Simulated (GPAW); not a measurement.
**Settings that the conductance of a Cu chain with one bond drawn out by 0.6 Å needs**

Wanted: a convergence study of zero-bias transport through a Cu chain with one bond drawn out by 0.6 Å, with run times.

Calculated with GPAW 26.7.0; GPAW LCAO, PAW setups; Landauer transmission from Green's functions with principal layers (ASE), zero bias.

## (1) Starting point

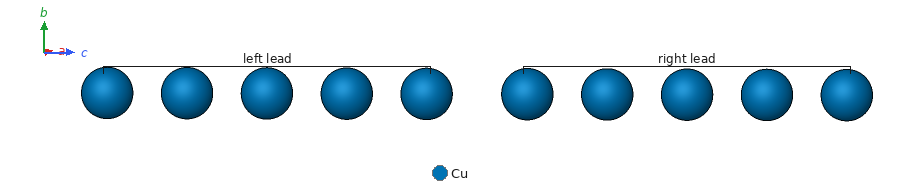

The starting structure, seen from the side, with the c axis across the page (copper blue).

The cell holds 10 atoms: 10 Cu. Cell: a = 9.000 Å, b = 9.000 Å, c = 23.600 Å, α = 90.0°, β = 90.0°, γ = 90.0°. Regions: left lead, 5 atoms (5 Cu); right lead, 5 atoms (5 Cu). Vacuum lies along a and b. The structure is stacked along c, and the current runs across the ab planes.

## (2) Base settings

All settings start at ordinary values; they are then varied in turn, with meshes following the cell where its length changes.

File run.py:

```python
import json
import numpy as np
from ase import Atoms
from ase.transport.calculators import TransportCalculator
from gpaw import GPAW, FermiDirac
from gpaw.lcao.tools import get_lcao_hamiltonian
from scipy.linalg import eigh

# The junction with lead layers at both ends, along the third cell vector
device = Atoms(
    ['Cu', 'Cu', 'Cu', 'Cu', 'Cu', 'Cu', 'Cu', 'Cu', 'Cu', 'Cu'],
    positions=[
        [4.50000, 4.50000, 1.15000],
        [4.50000, 4.50000, 3.45000],
        [4.50000, 4.50000, 5.75000],
        [4.50000, 4.50000, 8.05000],
        [4.50000, 4.50000, 10.35000],
        [4.50000, 4.50000, 13.25000],
        [4.50000, 4.50000, 15.55000],
        [4.50000, 4.50000, 17.85000],
        [4.50000, 4.50000, 20.15000],
        [4.50000, 4.50000, 22.45000]],
    cell=[[9.0, 0.0, 0.0], [0.0, 9.0, 0.0], [0.0, 0.0, 23.6]],
    pbc=True)

# One principal layer of the lead: the first 3 atoms of the device
lead = Atoms(
    ['Cu', 'Cu', 'Cu'],
    positions=[
        [4.50000, 4.50000, 1.15000],
        [4.50000, 4.50000, 3.45000],
        [4.50000, 4.50000, 5.75000]],
    cell=[[9.0, 0.0, 0.0], [0.0, 9.0, 0.0], [0.0, 0.0, 6.9]],
    pbc=True)

settings = dict(mode='lcao', basis='dzp', xc='PBE', h=0.2,
                occupations=FermiDirac(0.1), maxiter=250,
                mixer=dict(beta=0.1, nmaxold=8, weight=100.0),
                convergence=dict(density=0.0001))
energies = np.arange(-3, 3 + 1e-9, 0.075)
eta = 0.0001
n1, n2 = 1, 1
# k and -k transmit alike, so half of the mesh across the current serves
mesh = [(i, j) for i in range(n1) for j in range(n2) if (i, j) <= (-i % n1, -j % n2)]
weights = np.array([1 if (i, j) == (-i % n1, -j % n2) else 2 for i, j in mesh]) / (n1 * n2)

# [... helper functions left out ...]
fermi_lead = ground_state(lead, (1, 1, 16), 'lead.txt')
fermi_device = ground_state(device, (1, 1, 3), 'device.txt')
# [... loop over the mesh left out, but for ...]
        # Shift the lead onto the potential of the device's first layer
        shift = ((H[:, 0, 0] - H0[:, 0, 0]) / S0[0, 0]).real.mean()
# [...]
kT = 8.617333e-5 * 500
bias = [0.1, 0.2, 0.5, 1.0, 1.5, 2.0]
# [... integrals and printing left out ...]
```

Started as:

```
OMP_NUM_THREADS=1 OPENBLAS_NUM_THREADS=1 python run.py
```

The log of the run:

```text
basis functions: device 150, principal layer 45
Fermi level: lead -3.6828 eV, device -3.6899 eV; lead shifted by -0.0060 eV
largest coupling past the next layer 4.59e-05 eV, largest misfit of the first layer 0.011 eV
  E-E_F (eV)   T (one spin)  [channel counts left out]
    -3.000    1.8071e-01
    -2.925    2.1111e-01
    -2.850    2.4234e-01
    -2.775    2.7450e-01
    -2.700    3.0749e-01
    -2.625    3.4101e-01
    -2.550    3.7461e-01
    -2.475    4.0772e-01
    -2.400    4.3987e-01
    -2.325    4.7051e-01
    -2.250    4.9926e-01
    -2.175    5.2586e-01
    -2.100    5.5018e-01
    -2.025    5.7222e-01
    -1.950    5.9209e-01
    -1.875    6.1000e-01
[...]
2.475    9.6292e-01
     2.550    9.6377e-01
     2.625    9.6454e-01
     2.700    9.6522e-01
     2.775    9.6580e-01
     2.850    9.6628e-01
     2.925    9.6667e-01
     3.000    9.6694e-01
conductance at 500 K: 0.98445 G0 a cell; thermopower 16.89 uV/K
current from the zero-bias T(E) at 0.1 V: 7.7015 uA
current from the zero-bias T(E) at 0.2 V: 15.854 uA
current from the zero-bias T(E) at 0.5 V: 45.706 uA
current from the zero-bias T(E) at 1.0 V: 103.86 uA
current from the zero-bias T(E) at 1.5 V: 156.49 uA
current from the zero-bias T(E) at 2.0 V: 202.66 uA
```

Wall time 31 s (1 thread of Arm Neoverse V2, shared host); peak memory 0.79 GiB.

Numbers from this step:

| Quantity | Value |
| --- | --- |
| conductance | 0.9845 G₀ |
| largest coupling past the next principal layer | 4.59e-5 eV |
| largest misfit of the first principal layer | 0.01105 eV |
| shift that aligns the lead | -0.005973 eV |
| basis functions of the junction | 150 |
| basis functions of a principal layer | 45 |
| transmission at the Fermi level (one spin) | 0.9307 |

One spin. The transmission, zone mean by energy, zero at the Fermi level:

| energy (eV) | transmission, zone mean |
| --- | --- |
| -3.000 | 0.181 |
| -2.475 | 0.408 |
| -2.025 | 0.572 |
| -1.500 | 0.739 |
| -0.975 | 1.31 |
| -0.525 | 1.94 |
| -0.300 | 2.30 |
| 0.000 | 0.931 |
| 0.525 | 0.943 |
| 0.975 | 0.945 |
| 1.500 | 0.949 |
| 2.025 | 0.957 |
| 2.475 | 0.963 |
| 3.000 | 0.967 |

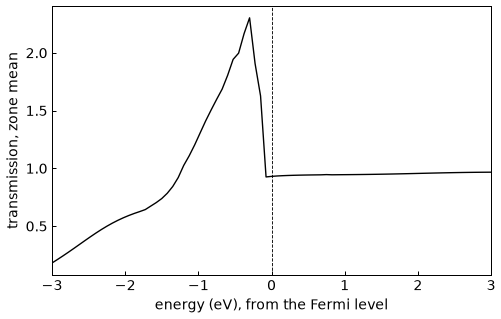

Transmission, zone mean, plotted against energy.

Not self-consistent under bias; the bias window is split evenly. Table of current through one cell, from the zero-bias transmission by bias:

| bias (V) | current through one cell, from the zero-bias transmission (μA) |
| --- | --- |
| 0.100 | 7.70 |
| 0.200 | 15.9 |
| 0.500 | 45.7 |
| 1.000 | 104 |
| 1.500 | 156 |
| 2.000 | 203 |

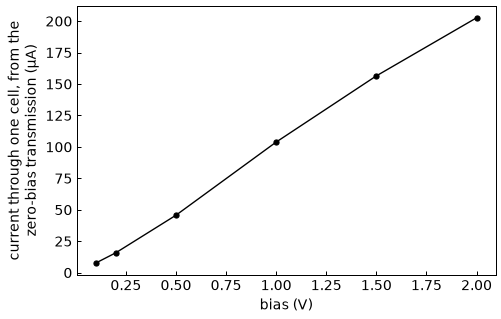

Current through one cell, from the zero-bias transmission, plotted against bias.

Couplings past the next layer reach 4.6e-5 eV, small enough to drop; the matrix elements of the cell's first layer differ from the bulk lead's by up to 0.011 eV. That layer keeps its own values in the calculation, and only beyond it is the lead taken as perfect. The Fermi levels of lead and junction count from different zeros of potential, one for each periodic cell; with both set to zero, the small remaining shift is what aligns them. By hand: G = 0.9845 × 77.48 μS = 76.3 μS, a resistance of 13.1 kΩ; at 0.1 V a linear junction would pass 7.63 μA, and the integral over the bias window gives 7.70 μA.

## (3) Varying the lead periods between scatterer and principal layer, 6 atoms: buffer = 0

Lead periods next to the scatterer let its potential die away before the semi-infinite lead is joined.

System of this step: Cu chain with one bond drawn out by 0.6 Å. The cell holds 6 atoms: 6 Cu. Its edges and angles: a = 9.000 Å, b = 9.000 Å, c = 14.400 Å, α = 90.0°, β = 90.0°, γ = 90.0°. Regions: left lead, 3 atoms (3 Cu); right lead, 3 atoms (3 Cu). Vacuum lies along a and b. The structure is stacked along c, and the current runs across the ab planes.

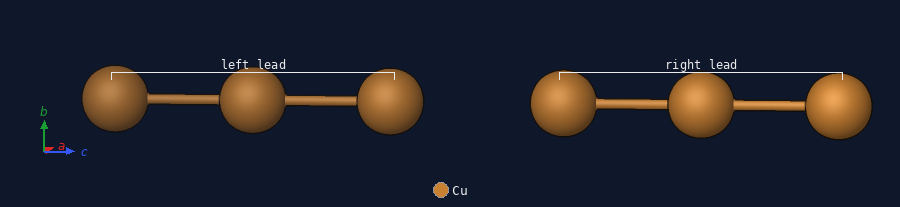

The cell of this step (copper orange).

Changes to run.py since step 2:

```diff
@@ -10,3 +10,3 @@
 device = Atoms(
-    ['Cu', 'Cu', 'Cu', 'Cu', 'Cu', 'Cu', 'Cu', 'Cu', 'Cu', 'Cu'],
+    ['Cu', 'Cu', 'Cu', 'Cu', 'Cu', 'Cu'],
     positions=[
@@ -15,10 +15,6 @@
         [4.50000, 4.50000, 5.75000],
-        [4.50000, 4.50000, 8.05000],
-        [4.50000, 4.50000, 10.35000],
-        [4.50000, 4.50000, 13.25000],
-        [4.50000, 4.50000, 15.55000],
-        [4.50000, 4.50000, 17.85000],
-        [4.50000, 4.50000, 20.15000],
-        [4.50000, 4.50000, 22.45000]],
-    cell=[[9.0, 0.0, 0.0], [0.0, 9.0, 0.0], [0.0, 0.0, 23.6]],
+        [4.50000, 4.50000, 8.65000],
+        [4.50000, 4.50000, 10.95000],
+        [4.50000, 4.50000, 13.25000]],
+    cell=[[9.0, 0.0, 0.0], [0.0, 9.0, 0.0], [0.0, 0.0, 14.4]],
     pbc=True)
@@ -48,3 +44,3 @@
 fermi_lead = ground_state(lead, (1, 1, 16), 'lead.txt')
-fermi_device = ground_state(device, (1, 1, 3), 'device.txt')
+fermi_device = ground_state(device, (1, 1, 5), 'device.txt')
 # [... loop over the mesh left out, but for ...]
```

The log of the run:

```text
basis functions: device 90, principal layer 45
Fermi level: lead -3.6828 eV, device -3.6963 eV; lead shifted by -0.0124 eV
largest coupling past the next layer 4.59e-05 eV, largest misfit of the first layer 0.585 eV
  E-E_F (eV)   T (one spin)  [channel counts left out]
    -3.000    1.8265e-01
    -2.925    2.1585e-01
    -2.850    2.4927e-01
    -2.775    2.8263e-01
    -2.700    3.1564e-01
    -2.625    3.4806e-01
    -2.550    3.7966e-01
    -2.475    4.1007e-01
    -2.400    4.3940e-01
    -2.325    4.6736e-01
    -2.250    4.9385e-01
    -2.175    5.1883e-01
    -2.100    5.4226e-01
    -2.025    5.6413e-01
    -1.950    5.8447e-01
    -1.875    6.0332e-01
[...]
2.475    9.6360e-01
     2.550    9.6407e-01
     2.625    9.6447e-01
     2.700    9.6480e-01
     2.775    9.6507e-01
     2.850    9.6527e-01
     2.925    9.6540e-01
     3.000    9.6547e-01
conductance at 500 K: 0.95944 G0 a cell; thermopower 13.1 uV/K
current from the zero-bias T(E) at 0.1 V: 7.4887 uA
current from the zero-bias T(E) at 0.2 V: 15.325 uA
current from the zero-bias T(E) at 0.5 V: 44.106 uA
current from the zero-bias T(E) at 1.0 V: 101.5 uA
current from the zero-bias T(E) at 1.5 V: 153.89 uA
current from the zero-bias T(E) at 2.0 V: 199.95 uA
```

The job ended after 17 s (1 thread; peak memory 0.54 GiB).

This step gave:

```
conductance                                 : 0.9594 G₀
largest misfit of the first principal layer : 0.5853 eV
shift that aligns the lead                  : -0.01235 eV
basis functions of the junction             : 90
transmission at the Fermi level (one spin)  : 0.9212
```

One spin. The transmission, zone mean by energy, zero at the Fermi level:

| energy (eV) | transmission, zone mean |
| --- | --- |
| -3.000 | 0.183 |
| -2.475 | 0.410 |
| -2.025 | 0.564 |
| -1.500 | 0.740 |
| -0.975 | 1.31 |
| -0.525 | 1.90 |
| -0.300 | 2.30 |
| 0.000 | 0.921 |
| 0.525 | 0.935 |
| 0.975 | 0.944 |
| 1.500 | 0.952 |
| 2.025 | 0.960 |
| 2.475 | 0.964 |
| 3.000 | 0.965 |

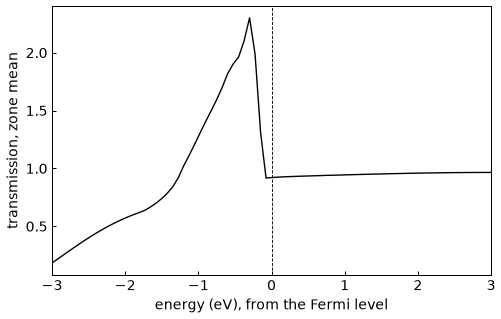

Transmission, zone mean, plotted against energy.

Not self-consistent under bias; the bias window is split evenly. The current through one cell, from the zero-bias transmission by bias:

| bias (V) | current through one cell, from the zero-bias transmission (μA) |
| --- | --- |
| 0.100 | 7.49 |
| 0.200 | 15.3 |
| 0.500 | 44.1 |
| 1.000 | 102 |
| 1.500 | 154 |
| 2.000 | 200 |

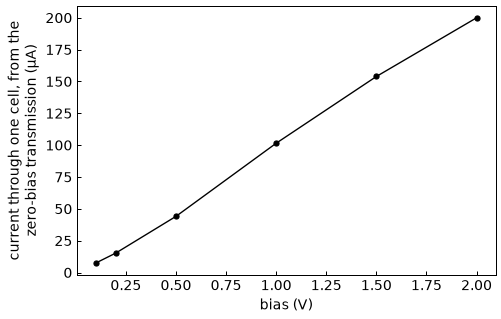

Current through one cell, from the zero-bias transmission, plotted against bias.

The conductance, 0.959 G₀, lies 2.5 % below that of the base run. Couplings past the next layer reach 4.6e-5 eV, small enough to drop; the matrix elements of the cell's first layer differ from the bulk lead's by up to 0.59 eV. That layer keeps its own values in the calculation, and only beyond it is the lead taken as perfect.

## (4) Varying the lead periods between scatterer and principal layer, 8 atoms: buffer = 1

System of this step: Cu chain with one bond drawn out by 0.6 Å. The cell holds 8 atoms: 8 Cu. Cell: a = 9.000 Å, b = 9.000 Å, c = 19.000 Å, α = 90.0°, β = 90.0°, γ = 90.0°. Regions: left lead, 4 atoms (4 Cu); right lead, 4 atoms (4 Cu). Vacuum lies along a and b. The structure is stacked along c, and the current runs across the ab planes.

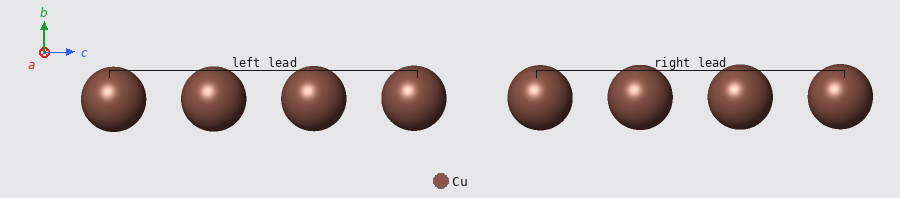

The cell of this step (copper brown).

Changes to run.py since step 3:

```diff
@@ -10,3 +10,3 @@
 device = Atoms(
-    ['Cu', 'Cu', 'Cu', 'Cu', 'Cu', 'Cu'],
+    ['Cu', 'Cu', 'Cu', 'Cu', 'Cu', 'Cu', 'Cu', 'Cu'],
     positions=[
@@ -15,6 +15,8 @@
         [4.50000, 4.50000, 5.75000],
-        [4.50000, 4.50000, 8.65000],
+        [4.50000, 4.50000, 8.05000],
         [4.50000, 4.50000, 10.95000],
-        [4.50000, 4.50000, 13.25000]],
-    cell=[[9.0, 0.0, 0.0], [0.0, 9.0, 0.0], [0.0, 0.0, 14.4]],
+        [4.50000, 4.50000, 13.25000],
+        [4.50000, 4.50000, 15.55000],
+        [4.50000, 4.50000, 17.85000]],
+    cell=[[9.0, 0.0, 0.0], [0.0, 9.0, 0.0], [0.0, 0.0, 19.0]],
     pbc=True)
@@ -44,3 +46,3 @@
 fermi_lead = ground_state(lead, (1, 1, 16), 'lead.txt')
-fermi_device = ground_state(device, (1, 1, 5), 'device.txt')
+fermi_device = ground_state(device, (1, 1, 4), 'device.txt')
 # [... loop over the mesh left out, but for ...]
```

The log of the run:

```text
basis functions: device 120, principal layer 45
Fermi level: lead -3.6828 eV, device -3.7123 eV; lead shifted by 0.0068 eV
largest coupling past the next layer 4.59e-05 eV, largest misfit of the first layer 0.047 eV
  E-E_F (eV)   T (one spin)  [channel counts left out]
    -3.000    1.7388e-01
    -2.925    2.0577e-01
    -2.850    2.3860e-01
    -2.775    2.7207e-01
    -2.700    3.0580e-01
    -2.625    3.3937e-01
    -2.550    3.7235e-01
    -2.475    4.0456e-01
    -2.400    4.3526e-01
    -2.325    4.6451e-01
    -2.250    4.9206e-01
    -2.175    5.1779e-01
    -2.100    5.4168e-01
    -2.025    5.6374e-01
    -1.950    5.8403e-01
    -1.875    6.0266e-01
[...]
2.475    9.6161e-01
     2.550    9.6205e-01
     2.625    9.6245e-01
     2.700    9.6281e-01
     2.775    9.6312e-01
     2.850    9.6338e-01
     2.925    9.6359e-01
     3.000    9.6375e-01
conductance at 500 K: 0.96636 G0 a cell; thermopower 14.43 uV/K
current from the zero-bias T(E) at 0.1 V: 7.5487 uA
current from the zero-bias T(E) at 0.2 V: 15.483 uA
current from the zero-bias T(E) at 0.5 V: 44.829 uA
current from the zero-bias T(E) at 1.0 V: 102.91 uA
current from the zero-bias T(E) at 1.5 V: 155.18 uA
current from the zero-bias T(E) at 2.0 V: 201.08 uA
```

It took 22 s on 1 thread; peak memory 0.67 GiB.

Numbers from this step:

| Property | Result |
| --- | --- |
| conductance | 0.9664 G₀ |
| largest misfit of the first principal layer | 0.04709 eV |
| shift that aligns the lead | 0.006753 eV |
| basis functions of the junction | 120 |
| transmission at the Fermi level (one spin) | 0.9233 |

One spin. The transmission, zone mean by energy, zero at the Fermi level:

| energy (eV) | transmission, zone mean |
| --- | --- |
| -3.0000 | 0.174 |
| -2.7750 | 0.272 |
| -2.4750 | 0.405 |
| -2.2500 | 0.492 |
| -2.0250 | 0.564 |
| -1.7250 | 0.637 |
| -1.5000 | 0.733 |
| -1.2750 | 0.907 |
| -0.9750 | 1.30 |
| -0.7500 | 1.58 |
| -0.5250 | 1.90 |
| -0.3000 | 2.35 |
| -0.2250 | 2.03 |
| 0.0000 | 0.923 |
| 0.2250 | 0.932 |
| 0.5250 | 0.939 |
| 0.7500 | 0.942 |
| 0.9750 | 0.946 |
| 1.2750 | 0.950 |
| 1.5000 | 0.953 |
| 1.7250 | 0.955 |
| 2.0250 | 0.958 |
| 2.2500 | 0.960 |
| 2.4750 | 0.962 |
| 2.7750 | 0.963 |
| 3.0000 | 0.964 |

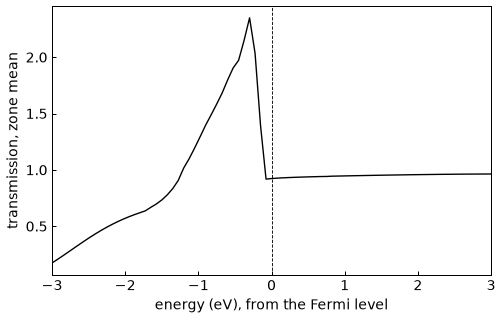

Transmission, zone mean, plotted against energy.

Not self-consistent under bias; the bias window is split evenly. Table of current through one cell, from the zero-bias transmission by bias:

| bias (V) | current through one cell, from the zero-bias transmission (μA) |
| --- | --- |
| 0.100 | 7.55 |
| 0.200 | 15.5 |
| 0.500 | 44.8 |
| 1.000 | 103 |
| 1.500 | 155 |
| 2.000 | 201 |

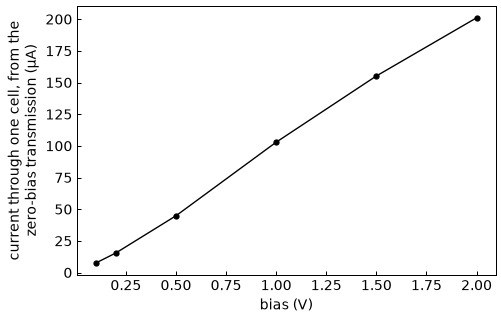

Current through one cell, from the zero-bias transmission, plotted against bias.

The conductance, 0.966 G₀, lies 1.8 % below that of the base run. Couplings past the next layer reach 4.6e-5 eV, small enough to drop; the matrix elements of the cell's first layer differ from the bulk lead's by up to 0.047 eV. That layer keeps its own values in the calculation, and only beyond it is the lead taken as perfect.

## (5) Varying the lead periods between scatterer and principal layer, 14 atoms: buffer = 4

System of this step: Cu chain with one bond drawn out by 0.6 Å. The cell holds 14 atoms: 14 Cu. Its edges and angles: a = 9.000 Å, b = 9.000 Å, c = 32.800 Å, α = 90.0°, β = 90.0°, γ = 90.0°. Regions: left lead, 7 atoms (7 Cu); right lead, 7 atoms (7 Cu). Vacuum lies along a and b. The structure is stacked along c, and the current runs across the ab planes.

Changes to run.py since step 4:

```diff
@@ -10,3 +10,3 @@
 device = Atoms(
-    ['Cu', 'Cu', 'Cu', 'Cu', 'Cu', 'Cu', 'Cu', 'Cu'],
+    ['Cu', 'Cu', 'Cu', 'Cu', 'Cu', 'Cu', 'Cu', 'Cu', 'Cu', 'Cu', 'Cu', 'Cu', 'Cu', 'Cu'],
     positions=[
@@ -16,7 +16,13 @@
         [4.50000, 4.50000, 8.05000],
-        [4.50000, 4.50000, 10.95000],
-        [4.50000, 4.50000, 13.25000],
-        [4.50000, 4.50000, 15.55000],
-        [4.50000, 4.50000, 17.85000]],
-    cell=[[9.0, 0.0, 0.0], [0.0, 9.0, 0.0], [0.0, 0.0, 19.0]],
+        [4.50000, 4.50000, 10.35000],
+        [4.50000, 4.50000, 12.65000],
+        [4.50000, 4.50000, 14.95000],
+        [4.50000, 4.50000, 17.85000],
+        [4.50000, 4.50000, 20.15000],
+        [4.50000, 4.50000, 22.45000],
+        [4.50000, 4.50000, 24.75000],
+        [4.50000, 4.50000, 27.05000],
+        [4.50000, 4.50000, 29.35000],
+        [4.50000, 4.50000, 31.65000]],
+    cell=[[9.0, 0.0, 0.0], [0.0, 9.0, 0.0], [0.0, 0.0, 32.8]],
     pbc=True)
@@ -46,3 +52,3 @@
 fermi_lead = ground_state(lead, (1, 1, 16), 'lead.txt')
-fermi_device = ground_state(device, (1, 1, 4), 'device.txt')
+fermi_device = ground_state(device, (1, 1, 3), 'device.txt')
 # [... loop over the mesh left out, but for ...]
```

The log of the run:

```text
basis functions: device 210, principal layer 45
Fermi level: lead -3.6828 eV, device -3.6949 eV; lead shifted by 0.0018 eV
largest coupling past the next layer 4.59e-05 eV, largest misfit of the first layer 0.007 eV
  E-E_F (eV)   T (one spin)  [channel counts left out]
    -3.000    1.7982e-01
    -2.925    2.1134e-01
    -2.850    2.4288e-01
[...]
2.925    9.6398e-01
     3.000    9.6412e-01
conductance at 500 K: 0.97796 G0 a cell; thermopower 14.38 uV/K
current from the zero-bias T(E) at 0.1 V: 7.6382 uA
current from the zero-bias T(E) at 0.2 V: 15.656 uA
current from the zero-bias T(E) at 0.5 V: 44.994 uA
current from the zero-bias T(E) at 1.0 V: 102.96 uA
current from the zero-bias T(E) at 1.5 V: 155.12 uA
current from the zero-bias T(E) at 2.0 V: 201.32 uA
```

Elapsed: 53 s, on 1 thread; peak memory 0.98 GiB.

The conductance, 0.978 G₀, lies 0.7 % below that of the base run. Couplings past the next layer reach 4.6e-5 eV, small enough to drop; the matrix elements of the cell's first layer differ from the bulk lead's by up to 0.0066 eV. That layer keeps its own values in the calculation, and only beyond it is the lead taken as perfect.

[end of part 1 of 4]

[Logs are printed without paths, hosts, clocks, repeated set-up lines and the standing remarks that a program may print on its own settings, such as how far it seeks lower states.]

[Hosts, paths, dates, database ids (printed as entryN), source tags and the programs' standing remarks are cut or masked in the printed files.]
